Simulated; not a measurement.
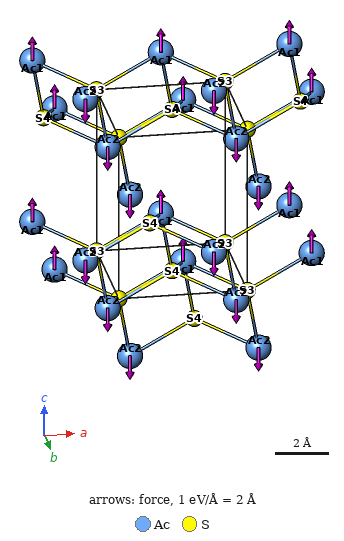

Starting geometry of a crystal of AcS (built on the PbO type) (coarse preliminary run) with the computed forces as purple arrows. Style: ball-and-stick. Shown: the cell of the calculation, from a free direction.

Case: volume 41.821 Å^3/atom.

The calculation used DFT PBEsol, scalar-relativistic, plane waves, PAW. (plane-wave cutoff 600 eV; k-point mesh 4 × 4 × 4; occupations gaussian; smearing width 0.05 eV; no spin polarisation; cell relaxed at fixed volume; force threshold 0.04 eV/Å; at most 40 steps)

Is this structure relaxed? If not, where do the atoms go?

It isn't relaxed: the largest force vector, on Ac atoms, is 0.50 eV/Å. The atoms end up moving mostly along the starting forces (cosine between the two patterns 1.00). The largest moves relative to the cell, 0.061 Å, are those of Ac1 and Ac2. Ac2 goes along −c. S stays in place. The drawn cell changes at constant volume: a = b 5.009 → 5.035 Å (+0.5 %), c 6.668 → 6.599 Å (−1.0 %). Some distances before and after: Ac1–S3 2.858 → 2.892 Å. The space group stays P4/nmm (No. 129). Over 1 accepted move (3 points after the start) the energy falls by 8.3 meV per atom. Largest force component: 0.5 eV/Å at the start, 0.028 eV/Å at the end. Pressure: 0.85 GPa at the start and −0.47 GPa at the end. The line search rejected the trial step at point 1 of the run. At 1 point the geometry stayed and the basis and grid were re-selected for the new cell (energy shift of less than 0.05 meV per atom at most each time).

Time and hardware: the PBEsol fixed-volume relaxation behind this (4 atoms in its input) took 29 s of wall time on 4 threads of Arm Neoverse N1, with a peak memory of 0.91 GiB. Command: `dft run input.yaml --threads 4 --pin off --max-ram 4096MiB --backend cpu --events-out ev --progress --plain --runs-dir out`. The host was shared, and the program was a development build.
